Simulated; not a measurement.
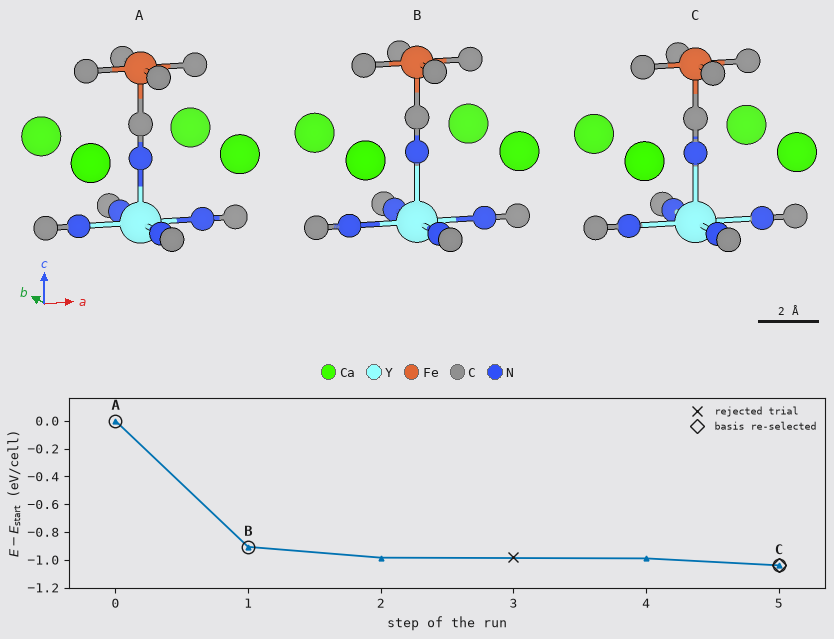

Frames of a relaxation of a crystal of Ca2YFeC6N6 (a generated structure, set up in Fm-3m) (coarse preliminary run), marked on the history of the run. Style: ball-and-stick. Shown: the atoms within 4.2 Å of the atom that moves most (axes of the conventional cell (4 times the calculation's cell)), slightly off an axis. Lengths and directions refer to the drawn axes.

The calculation used DFT PBE, scalar-relativistic, plane waves, PAW. Set-up: plane-wave cutoff 420 eV; k-point mesh 4 × 4 × 4; occupations gaussian; smearing width 0.1 eV; collinear spin; cell and atoms relaxed; force threshold 0.04 eV/Å; at most 70 steps.

Question: Describe the path.

Answer: Over 3 accepted moves (5 points after the start) the energy falls by 1.040 eV per cell of the calculation. Largest force component: 2.3 eV/Å at the start, 0.01 eV/Å at the end. The pressure goes from 4.67 to −0.05 GPa. The line search rejected the trial step at point 3 of the run, counted from 0. At 1 point the geometry stayed and the basis and grid were re-selected for the new cell (energy shift of 50.0 meV per cell of the calculation at most each time). The largest moves relative to the cell, 0.12 Å, are those of N atoms. By element the largest moves are N 0.12 Å, C 0.10 Å. Ca and Fe and Y stay in place. The volume changes by +6.7 %, with a = b = c 10.636 → 10.867 Å (+2.2 %). Among the contacts that change: C–Y 3.380 → 3.558 Å, N–Y 2.210 → 2.377 Å, C–Fe 1.938 → 1.876 Å, C–N 1.170 → 1.181 Å. The space group stays Fm-3m (No. 225). The run took 3.9 min on 1 thread of Arm Neoverse V1, on a shared host, peak memory 0.83 GiB. Energy changes below include the shifts from bases selected anew. From step 0 to 1: N atoms move most (0.13 Å), volume +9.7 %, energy −0.907 eV per cell of the calculation. From step 1 to 5: volume −2.8 %, energy −0.133 eV per cell of the calculation.

```json
{"step": "0", "E − E(0), meV/atom": "0.00", "largest force component, eV/Å": "2.2857", "pressure, GPa": "4.67", "volume, Å³/atom": "18.800", "note": ""}
{"step": "1", "E − E(0), meV/atom": "-56.67", "largest force component, eV/Å": "0.2888", "pressure, GPa": "-1.74", "volume, Å³/atom": "20.632", "note": ""}
{"step": "2", "E − E(0), meV/atom": "-61.53", "largest force component, eV/Å": "0.1121", "pressure, GPa": "-0.40", "volume, Å³/atom": "20.125", "note": ""}
{"step": "3", "E − E(0), meV/atom": "-61.40", "largest force component, eV/Å": "0.6041", "pressure, GPa": "-0.67", "volume, Å³/atom": "19.978", "note": "rejected"}
{"step": "4", "E − E(0), meV/atom": "-61.85", "largest force component, eV/Å": "0.0133", "pressure, GPa": "-0.28", "volume, Å³/atom": "20.053", "note": ""}
{"step": "5", "E − E(0), meV/atom": "-64.98", "largest force component, eV/Å": "0.0101", "pressure, GPa": "-0.05", "volume, Å³/atom": "20.053", "note": "same geometry, new basis"}
```
